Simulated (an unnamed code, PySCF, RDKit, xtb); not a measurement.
**Isomers of C7H7FO, a sample narrowed down**

A sample of isomers of C7H7FO is drawn. Aim: find which of them has the lowest free energy at 298.15 K, then its properties. The sample is small against all isomers, and the most stable one of this formula need not be in it.

Plan: many cheap relaxations first (GFN2-xTB), then density-functional screening, relaxation at B3LYP-D3(BJ)/def2-SVP, vibrations (at GFN2-xTB) and a final energy. The numbers are computed, not measured.

## Step 1: Possible bonding patterns

Isomers were taken from a list of plausible structures; this is a sample, not all of them. That gives 14 candidates, of which 1 could not be built in three dimensions.

```csv
label,SMILES,spin
c020,C=c1oc(C)c(F)c1=C,singlet
c091,C#C[C@@H]1COC=C[C@H]1F,singlet
c178,O=C/C=C\C#CCCF,singlet
c206,C=C[C@@H]1C[C@H]1C(F)=C=O,singlet
c215,C=C(F)C1=C(C=O)CC1,singlet
c347,C=C(C#CC)[C@H](F)C=O,singlet
c419,C=CC/C(F)=C/C=C=O,singlet
c458,C=Cc1cc(C)c(F)o1,singlet
c535,CC(=O)[C@@]12C=C(F)[C@@H]1C2,singlet
c723,C#CCC1=C(F)CCO1,singlet
c751,C=C1C(F)=CC=C1OC,singlet
c822,C=C1C=C(C(C)=O)[C@@H]1F,singlet
c984,C=C1C[C@](F)(C=O)C1=C,singlet
```

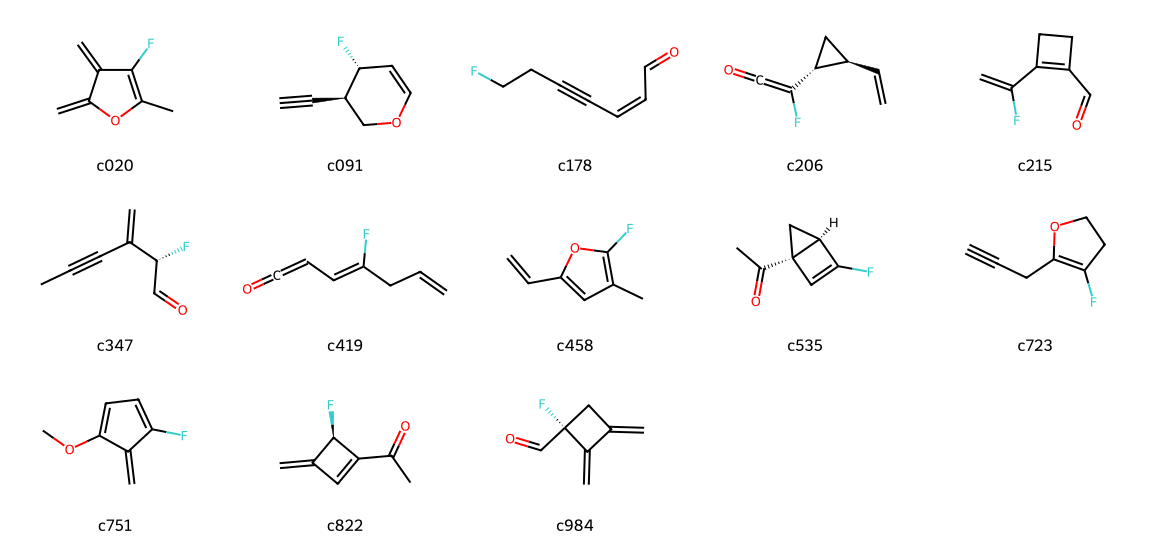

Structural formulas of the candidates.

Candidates are built by distance geometry, with a force field where one applies, in up to four conformers (letters a to d).

## Step 2: First filter: tight binding

All 32 starts are relaxed the same way. One of them, c751a (taken from a list of plausible isomers, embedded by distance geometry and MMFF94), in full:

Contents of start.xyz:

```xyz
16
c751a
C     -1.277562    -2.090714     0.692049
C     -0.574950    -1.186017     1.391047
C      0.078047    -1.407149     2.679736
C      0.663186    -0.247750     3.035025
C      0.440144     0.720402     1.999015
C     -0.299747     0.187699     0.971733
C     -0.458296     2.055660    -0.465552
F      0.079021    -2.505545     3.378057
O     -0.787412     0.673985    -0.154050
H     -1.721576    -1.853923    -0.252493
H     -1.435523    -3.110223     1.112382
H      1.225465    -0.037293     3.887163
H      0.783986     1.769727     2.068168
H     -0.935305     2.338186    -1.402429
H      0.626259     2.183785    -0.524734
H     -0.881517     2.707391     0.315863
```

Command:

```
$ xtb start.xyz --gfn 2 --opt
```

Output, shortened:

```text
* xtb version 6.7.1
[...]
          :  # basis functions                  43          :
[...]
          :  # electrons                        48          :
[...]
          :  Hamiltonian                  GFN2-xTB          :
[...]
          :  net charge                          0          :
          :  unpaired electrons                  0          :
[...]
   *** convergence criteria satisfied after 12 iterations ***
[...]
   *** GEOMETRY OPTIMIZATION CONVERGED AFTER 7 ITERATIONS ***
[...]
   *** convergence criteria satisfied after 3 iterations ***
[...]
         ::                     SUMMARY                     ::
         :::::::::::::::::::::::::::::::::::::::::::::::::::::
         :: total energy             -27.289973702026 Eh    ::
         :: gradient norm              0.000296797274 Eh/a0 ::
         :: HOMO-LUMO gap              1.895919906574 eV    ::
         ::.................................................::
         :: SCC energy               -27.644867082377 Eh    ::
         :: -> isotropic ES            0.024607489087 Eh    ::
         :: -> anisotropic ES          0.001498633688 Eh    ::
         :: -> anisotropic XC          0.005628618095 Eh    ::
         :: -> dispersion             -0.011673781802 Eh    ::
         :: repulsion energy           0.354893380351 Eh    ::
         :: add. restraining           0.000000000000 Eh    ::
         :: total charge               0.000000000000 e     ::
         :::::::::::::::::::::::::::::::::::::::::::::::::::::
[...]
        24        2.0000           -0.3627442              -9.8708 (HOMO)
        25                         -0.2930704              -7.9749 (LUMO)
[...]
          | TOTAL ENERGY              -27.289973702026 Eh   |
          | GRADIENT NORM               0.000296797274 Eh/α |
          | HOMO-LUMO GAP               1.895919906574 eV   |
           -------------------------------------------------
[...]
```

## Step 3: Distinct minima at GFN2-xTB

32 of the 32 relaxations converged; 5 ended on a minimum already found. 27 distinct structures remain, the lowest 22 here:

```csv
label,start,SMILES after,spin,energy (kcal/mol)
c458a,drawn,C=Cc1cc(C)c(F)o1,singlet,0.0
c458b,drawn,C=Cc1cc(C)c(F)o1,singlet,0.1
c020a,drawn,C=c1oc(C)c(F)c1=C,singlet,10.9
c751a,drawn,C=C1C(F)=CC=C1OC,singlet,20.8
c091b,drawn,C#C[C@@H]1COC=C[C@H]1F,singlet,33.4
c091a,drawn,C#C[C@@H]1COC=C[C@H]1F,singlet,34.0
c723b,drawn,C#CCC1=C(F)CCO1,singlet,35.3
c215a,drawn,C=C(F)C1=C(C=O)CC1,singlet,35.4
c723c,drawn,C#CCC1=C(F)CCO1,singlet,35.6
c419c,drawn,C=CC/C(F)=C/C=C=O,singlet,36.2
c419a,drawn,C=CC/C(F)=C/C=C=O,singlet,36.3
c419d,drawn,C=CC/C(F)=C/C=C=O,singlet,36.6
c419b,drawn,C=CC/C(F)=C/C=C=O,singlet,36.8
c822a,drawn,C=C1C=C(C(C)=O)[C@@H]1F,singlet,37.0
c215b,drawn,C=C(F)C1=C(C=O)CC1,singlet,38.1
c822b,drawn,C=C1C=C(C(C)=O)[C@@H]1F,singlet,38.4
c984a,drawn,C=C1C[C@](F)(C=O)C1=C,singlet,39.4
c984c,drawn,C=C1C[C@](F)(C=O)C1=C,singlet,42.2
c535b,drawn,CC(=O)[C@@]12C=C(F)[C@@H]1C2,singlet,42.4
c206a,drawn,C=C[C@@H]1C[C@H]1C(F)=C=O,singlet,46.6
c206d,drawn,C=C[C@@H]1C[C@H]1C(F)=C=O,singlet,47.6
c178c,drawn,O=C/C=C\C#CCCF,singlet,48.5
```

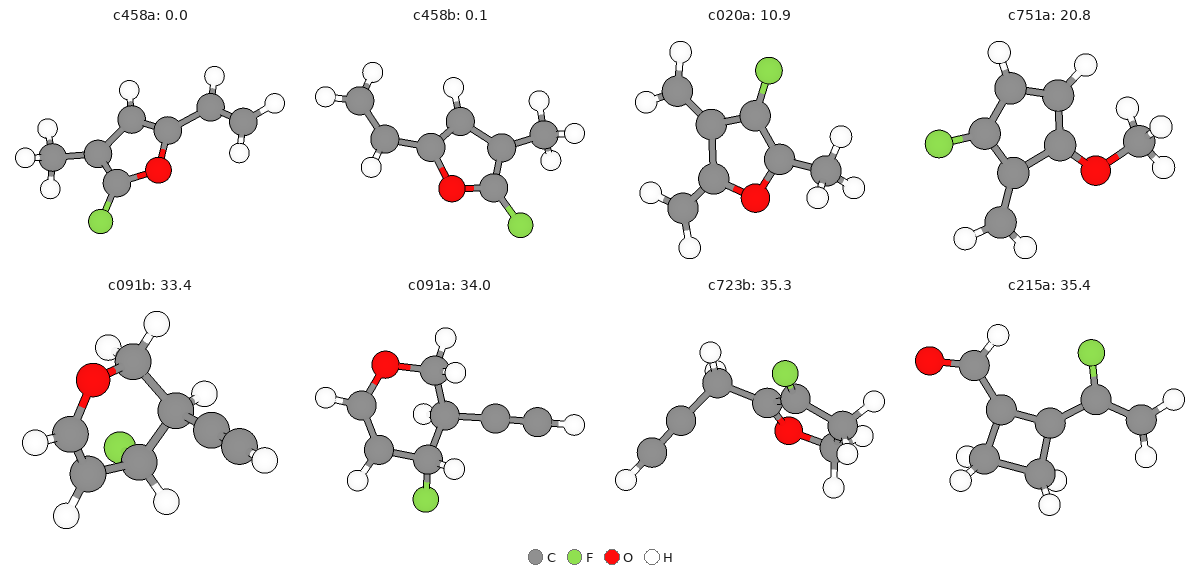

The 8 lowest minima that did not fall apart, with their GFN2-xTB energies in kcal/mol.

## Step 4: Screening with a density functional

A choice of the minima (the low ones first, few conformers of a pattern, up to a cap) and the lowest that fell apart get a single point at r2SCAN-D4/def2-SVP on the tight-binding geometry, and one at HF/STO-3G for comparison. The lowest singlets are also tried as triplets at the same geometry (label ending in t). The first, c458a:

Contents of input.yaml:

```yaml
crystal:
  periodic: [false, false, false]
  atoms:
    - {symbol: C, position_ang: [-1.906285, 0.566120, 3.168117]}
    - {symbol: C, position_ang: [-1.058587, -0.198959, 2.486819]}
    - {symbol: C, position_ang: [-0.723641, -0.007080, 1.100171]}
    - {symbol: C, position_ang: [0.117859, -0.719051, 0.282835]}
    - {symbol: C, position_ang: [0.087385, -0.110253, -0.998517]}
    - {symbol: C, position_ang: [0.826515, -0.510816, -2.227673]}
    - {symbol: C, position_ang: [-0.779780, 0.928649, -0.840275]}
    - {symbol: F, position_ang: [-1.191703, 1.844741, -1.712590]}
    - {symbol: O, position_ang: [-1.279813, 1.017024, 0.394464]}
    - {symbol: H, position_ang: [-2.125160, 0.381011, 4.204510]}
    - {symbol: H, position_ang: [-2.404222, 1.398943, 2.702453]}
    - {symbol: H, position_ang: [-0.558848, -1.036467, 2.952388]}
    - {symbol: H, position_ang: [0.693842, -1.578532, 0.559489]}
    - {symbol: H, position_ang: [1.442389, -1.381731, -2.022516]}
    - {symbol: H, position_ang: [1.465908, 0.300691, -2.571653]}
    - {symbol: H, position_ang: [0.131079, -0.751757, -3.030121]}
basis:
  gaussian: {orbitals: def2-SVP}
hamiltonian: {xc: {name: r2SCAN}, dispersion: d4}
scf: {lower_state_search: off}
```

Command:

```
$ dft run input.yaml --threads 4 --pin off --max-ram 7830MiB --events-out events.jsonl --progress --plain --runs-dir runs
```

Output, shortened:

```text
Warning: RAYON_NUM_THREADS=4 ignored (pool sized by the plan → 4); use --threads N
Functional definition: r2SCAN
  name "r2SCAN"
[...]
1803 factors; their error is unknown
[...]
mean field -12120.17060348 eV, -445.4080543313 hartree, gradient 5.4e-6 eV, S^2 0.000000; 0 other end points of the search recorded, 0 dependent functions left out
reference -12120.17061425 eV, -445.4080547270 hartree; 33, 33 occupied and 128, 128 virtual orbitals, 1803 factors
Total energy: -12120.27748378 eV, -445.4119821099 hartree
Checks for a lower state left out: stability, starts, cluster_reference, orbital_swaps, neighbouring_geometries, increment
```

It took 1.9 s on 4 threads of Arm Neoverse V2, shared host; peak memory 0.22 GiB.

Relative energies in kcal/mol, each column from its lowest structure that stays in one piece:

```
 label             SMILES     spin  GFN2-xTB  HF/STO-3G  r2SCAN-D4/def2-SVP
 c458a   C=Cc1cc(C)c(F)o1  singlet       0.0        0.0                 0.0
 c458b   C=Cc1cc(C)c(F)o1  singlet       0.1        0.5                 1.6
 c020a  C=c1oc(C)c(F)c1=C  singlet      10.9       16.1                12.3
 c751a   C=C1C(F)=CC=C1OC  singlet      20.8       24.6                21.8
c020at  C=c1oc(C)c(F)c1=C  triplet         –          –                55.6
c458at   C=Cc1cc(C)c(F)o1  triplet         –          –                63.4
```

## Step 5: Third filter: density-functional geometries

3 candidates are relaxed at B3LYP-D3(BJ)/def2-SVP (chosen among the lowest in one piece, one conformer a pattern). The first, c458a:

Edit input.yaml of step 4 so:

```diff
@@ -20,4 +20,10 @@
 basis:
-  gaussian: {orbitals: def2-SVP}
-hamiltonian: {xc: {name: r2SCAN}, dispersion: d4}
-scf: {lower_state_search: off}
+  gaussian:
+    orbitals: def2-SVP
+hamiltonian:
+  xc: {name: B3LYP}
+  dispersion: d3bj
+scf:
+  lower_state_search: "off"
+relax:
+  f_tol: 0.006
```

Command:

```
$ dft run input.yaml --threads 4 --pin off --max-ram 7830MiB --events-out events.jsonl --progress --plain --runs-dir runs
```

Output, shortened:

```text
Warning: RAYON_NUM_THREADS=4 ignored (pool sized by the plan → 4); use --threads N
[...]
Functional definition: B3LYP
  name "B3LYP"
[...]
1840 factors; integrals over basis functions are off by at most 3.1e-4 eV
[...]
mean field -12126.77255497 eV, -445.6506715733 hartree, gradient 3.2e-6 eV, S^2 0.000000; 0 other end points of the search recorded, 0 dependent functions left out
[...]
Atom 12 at     0.714091    -1.609531     0.566998 Å, force     0.000502    -0.000333    -0.000536 eV/Å
Atom 13 at     1.466090    -1.379024    -2.074076 Å, force     0.000300     0.000032     0.000450 eV/Å
Atom 14 at     1.483063     0.313122    -2.616019 Å, force    -0.000347     0.000050    -0.000052 eV/Å
Atom 15 at     0.141652    -0.753128    -3.079649 Å, force    -0.000077    -0.000279     0.000195 eV/Å
Dipole moment:     0.223270    -0.273737    -0.026024 e Å
Checks for a lower state left out: stability, starts, cluster_reference, orbital_swaps, neighbouring_geometries, increment
```

Wall time 14 s (4 threads of Arm Neoverse V2, shared host); peak memory 0.46 GiB.

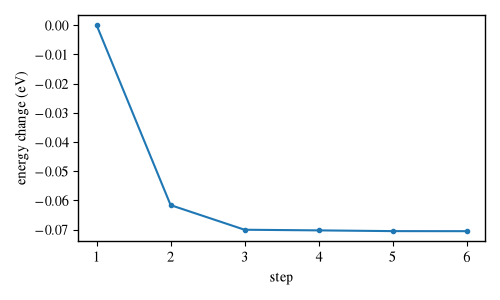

Energy along the run, all evaluated steps.

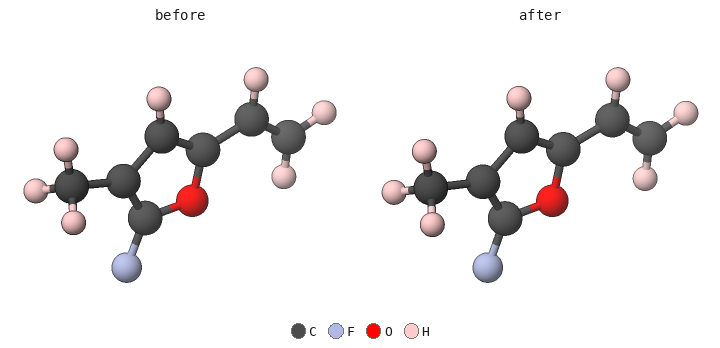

Before and after, at one scale.

After the run. Bond lengths: C1–C2 1.344 Å, C2–C3 1.443 Å, C3–C4 1.375 Å, C4–C5 1.439 Å, C5–C6 1.498 Å, C5–C7 1.366 Å, C7–F8 1.315 Å, C3–O9 1.379 Å, C7–O9 1.337 Å, C1–H10 1.092 Å, C1–H11 1.093 Å, C2–H12 1.095 Å, C4–H13 1.088 Å, C6–H14 1.099 Å, C6–H15 1.102 Å, C6–H16 1.102 Å. Some angles: C1–C2–C3 126.0°, C2–C3–C4 132.7°, C2–C3–O9 118.7°, C4–C3–O9 108.6°, C3–C4–C5 108.0°, C4–C5–C6 128.9°, C4–C5–C7 103.4°, C6–C5–C7 127.8°, C5–C7–F8 131.0°, C5–C7–O9 113.4°.

## Step 6: Ranking at B3LYP-D3(BJ)/def2-SVP

| label | spin | r2SCAN-D4/def2-SVP (kcal/mol) | B3LYP-D3(BJ)/def2-SVP, relaxed (kcal/mol) | time |
| --- | --- | --- | --- | --- |
| c458a | singlet | 0.0 | 0.0 | 14 s |
| c020a | singlet | 12.3 | 11.6 | 17 s |
| c751a | singlet | 21.8 | 19.9 | 14 s |

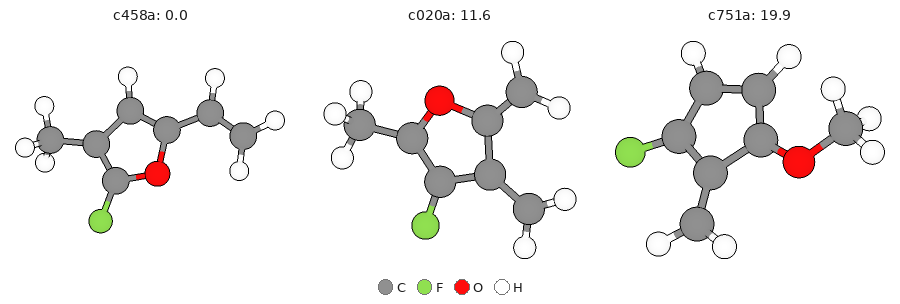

The relaxed structures, with energies at B3LYP-D3(BJ)/def2-SVP in kcal/mol.

## Step 7: Are they minima? Harmonic frequencies

The lowest few in one piece go on as finalists. In this search the thermal terms come from GFN2-xTB at its own nearest minimum. The first, c458a:

Contents of start.xyz:

```xyz
16
c458a
C     -1.927141     0.588257     3.190193
C     -1.074730    -0.190573     2.502974
C     -0.712842    -0.033062     1.115356
C      0.128229    -0.736500     0.285642
C      0.094654    -0.115164    -1.011759
C      0.831599    -0.500532    -2.258224
C     -0.777844     0.922483    -0.842344
F     -1.202409     1.839779    -1.683768
O     -1.273522     1.002531     0.397256
H     -2.142374     0.393183     4.242458
H     -2.427977     1.436290     2.716903
H     -0.583600    -1.035599     2.995960
H      0.714091    -1.609531     0.566998
H      1.466090    -1.379024    -2.074076
H      1.483063     0.313122    -2.616019
H      0.141652    -0.753128    -3.079649
```

Command:

```
$ xtb start.xyz --gfn 2 --ohess tight
```

Output, shortened:

```text
[...]
         ::                     SUMMARY                     ::
         :::::::::::::::::::::::::::::::::::::::::::::::::::::
         :: total energy             -27.323052464572 Eh    ::
         :: gradient norm              0.000391851641 Eh/a0 ::
         :: HOMO-LUMO gap              3.337520926875 eV    ::
         ::.................................................::
         :: SCC energy               -27.682196873492 Eh    ::
         :: -> isotropic ES            0.021196116446 Eh    ::
         :: -> anisotropic ES          0.001545351339 Eh    ::
         :: -> anisotropic XC          0.004754973373 Eh    ::
         :: -> dispersion             -0.011210904040 Eh    ::
         :: repulsion energy           0.359144408920 Eh    ::
         :: add. restraining           0.000000000000 Eh    ::
         :: total charge               0.000000000000 e     ::
         :::::::::::::::::::::::::::::::::::::::::::::::::::::
[...]
          | TOTAL ENERGY              -27.323052464572 Eh   |
          | TOTAL ENTHALPY            -27.194555673177 Eh   |
          | TOTAL FREE ENERGY         -27.236280331019 Eh   |
          | GRADIENT NORM               0.000391753693 Eh/α |
[...]
```

## Step 8: Zero-point energy and free-energy terms

As xtb prints them, at 298.15 K, with its own treatment of low modes:

```csv
label,SMILES,spin,lowest mode (cm⁻¹),zero-point (kcal/mol),G − E (kcal/mol)
c458a,C=Cc1cc(C)c(F)o1,singlet,79i,75.0,54.5
c020a,C=c1oc(C)c(F)c1=C,singlet,91,74.3,53.3
c751a,C=C1C(F)=CC=C1OC,singlet,92,74.6,53.7
```

c458a keeps an imaginary mode, so the thermal terms were not taken at a true minimum.

## Step 9: Energies at the top level

Each finalist gets a single point at CCSD(T)/def2-SVP + MP2/def2-TZVPP - MP2/def2-SVP.

c458a, CCSD(T)/def2-SVP:

Contents of input.yaml:

```yaml
basis:
  gaussian: {orbitals: def2-SVP}
crystal:
  periodic: [false, false, false]
  atoms:
    - {symbol: C, position_ang: [-1.927141, 0.588257, 3.190193]}
    - {symbol: C, position_ang: [-1.074730, -0.190573, 2.502974]}
    - {symbol: C, position_ang: [-0.712842, -0.033062, 1.115356]}
    - {symbol: C, position_ang: [0.128229, -0.736500, 0.285642]}
    - {symbol: C, position_ang: [0.094654, -0.115164, -1.011759]}
    - {symbol: C, position_ang: [0.831599, -0.500532, -2.258224]}
    - {symbol: C, position_ang: [-0.777844, 0.922483, -0.842344]}
    - {symbol: F, position_ang: [-1.202409, 1.839779, -1.683768]}
    - {symbol: O, position_ang: [-1.273522, 1.002531, 0.397256]}
    - {symbol: H, position_ang: [-2.142374, 0.393183, 4.242458]}
    - {symbol: H, position_ang: [-2.427977, 1.436290, 2.716903]}
    - {symbol: H, position_ang: [-0.583600, -1.035599, 2.995960]}
    - {symbol: H, position_ang: [0.714091, -1.609531, 0.566998]}
    - {symbol: H, position_ang: [1.466090, -1.379024, -2.074076]}
    - {symbol: H, position_ang: [1.483063, 0.313122, -2.616019]}
    - {symbol: H, position_ang: [0.141652, -0.753128, -3.079649]}
total_charge: 0
correlation: {method: ccsd_t, frozen_orbitals: {H: 0, C: 1, O: 1, F: 1}}
```

Command:

```
$ dft run input.yaml --threads 4 --pin off --max-ram 7830MiB --events-out events.jsonl --progress --plain --runs-dir runs
```

Output, shortened:

```text
Warning: RAYON_NUM_THREADS=4 ignored (pool sized by the plan → 4); use --threads N
Functional definition: HF
  name "HF"
[...]
1645 factors; integrals over basis functions are off by at most 1.5e-3 eV
[...]
mean field -12056.38853997 eV, -443.0641067302 hartree, gradient 2.6e-6 eV, S^2 0.000000; 0 other end points of the search recorded, 0 dependent functions left out; unrestricted orbitals would lower it
9 core orbitals not correlated: weight in the atoms' cores, before any rotation towards them, 1.000 or more for the frozen orbitals, at most 0.000 for the correlated occupied ones
reference -12056.38853997 eV, -443.0641067302 hartree; 24, 24 occupied and 128, 128 virtual orbitals, 1645 factors
second order -34.98754331 eV of doubles, -0.00000000 eV of singles
cycle   1  -35.26857007 eV  change   -2.8e-1 eV  update   1.4e-1
[...]
cycle  10  -36.42864773 eV  change   -2.6e-5 eV  update   2.9e-5
perturbative correction -1.35653896 eV, -0.0498518874 hartree
Total energy: -12094.17372667 eV, -444.4526867296 hartree
```

It took 57 s on 4 threads of Arm Neoverse V2, shared host; peak memory 1.9 GiB.

## Step 10: c458a at MP2/def2-TZVPP

Edit input.yaml of step 9 so:

```diff
@@ -1,3 +1 @@
-basis:
-  gaussian: {orbitals: def2-SVP}
 crystal:
@@ -21,3 +19,4 @@
     - {symbol: H, position_ang: [0.141652, -0.753128, -3.079649]}
-total_charge: 0
-correlation: {method: ccsd_t, frozen_orbitals: {H: 0, C: 1, O: 1, F: 1}}
+basis:
+  gaussian: {orbitals: def2-TZVPP}
+correlation: {method: mp2, frozen_orbitals: {H: 0, C: 1, O: 1, F: 1}}
```

Command:

```
$ dft run input.yaml --threads 4 --pin off --max-ram 7830MiB --events-out events.jsonl --progress --plain --runs-dir runs
```

Output, shortened:

```text
Warning: RAYON_NUM_THREADS=4 ignored (pool sized by the plan → 4); use --threads N
Functional definition: HF
  name "HF"
[...]
2323 factors; integrals over basis functions are off by at most 9.1e-4 eV
[...]
mean field -12070.25081745 eV, -443.5735360313 hartree, gradient 1.3e-6 eV, S^2 0.000000; 1 other end points of the search recorded, 0 dependent functions left out; unrestricted orbitals would lower it
9 core orbitals not correlated: weight in the atoms' cores, before any rotation towards them, 1.000 or more for the frozen orbitals, at most 0.000 for the correlated occupied ones
reference -12070.25081745 eV, -443.5735360313 hartree; 24, 24 occupied and 344, 344 virtual orbitals, 2323 factors
second order -43.40719495 eV of doubles, -0.00000000 eV of singles
Total energy: -12113.65801240 eV, -445.1687210233 hartree
```

Run time: 12 s. Hardware: 4 threads of Arm Neoverse V2, shared host; peak memory 1.5 GiB.

(Part 1 of 2 ends here.)
